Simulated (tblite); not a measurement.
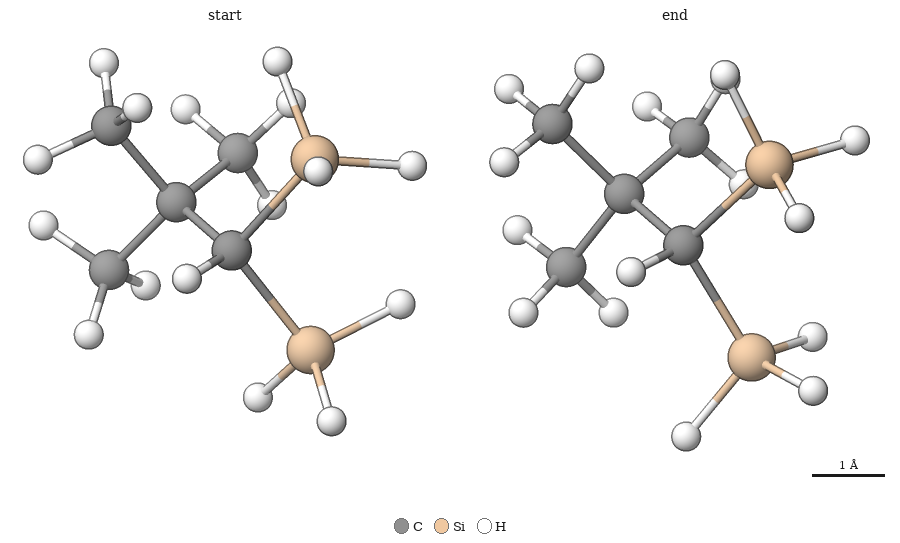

The structure of C₅H₁₆Si₂ before (left) and after (right) a relaxation, at one scale.

A ball-and-stick model, seen from a free direction.

Theory: GFN2-xTB geometry optimisation, gas phase (tblite 0.8.0). 

> Summarise the run.

After 133 geometry steps the energy has fallen by 20.6 kcal/mol. The largest moves after the best rigid fit, 1.00 Å, are those of H atoms. By element the largest moves are H 1.00 Å, C 0.22 Å, Si 0.16 Å. Among the contacts that change: C–H 1.135 → 1.089 Å, C–C 1.498 → 1.542 Å, C–Si 1.887 → 1.911 Å, H–Si 1.484 → 1.464 Å. Among the angles between lasting bonds that change: C–C–H 114.6° → 106.2°, C–C–Si 108.7° → 115.4°, C–C–H 105.1° → 110.9°. Among other motions, groups turn about C–Si by about 40°, C–C by about 40°, C–Si by about 30°. The run took 1.3 s on 1 thread of Arm Neoverse V1 (shared host).
